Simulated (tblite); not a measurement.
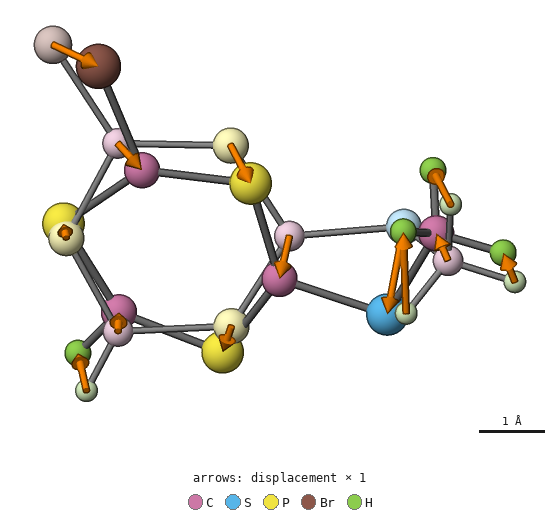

A relaxation of C4H4BrP3S. The starting structure is drawn faded, the final one solid; orange arrows show the displacements, at their true length. The two geometries are superimposed by the best rigid fit.

The picture is a ball-and-stick view, seen at a tilt.

Computed with GFN2-xTB geometry optimisation, gas phase (tblite). 

**What happened in the run?**

The atom that moves furthest after the best rigid fit is the S atom (1.46 Å). By element the largest moves are S 1.46 Å, H 1.40 Å, Br 0.92 Å, P 0.92 Å, C 0.75 Å. Near-neighbour distances that change, for instance: C–P 1.724 → 1.761 Å, C–P 1.756 → 1.721 Å, Br–C 1.903 → 1.932 Å, C–H 1.113 → 1.088 Å. Among the angles between lasting bonds that change: C–P–C 125.2° → 102.8°, P–C–P 115.8° → 137.9°, P–C–P 115.1° → 136.3°. Groups turn about C–S by about 90°, C–S by about 25°. After 150 geometry steps the energy has fallen by 230.2 kJ/mol.
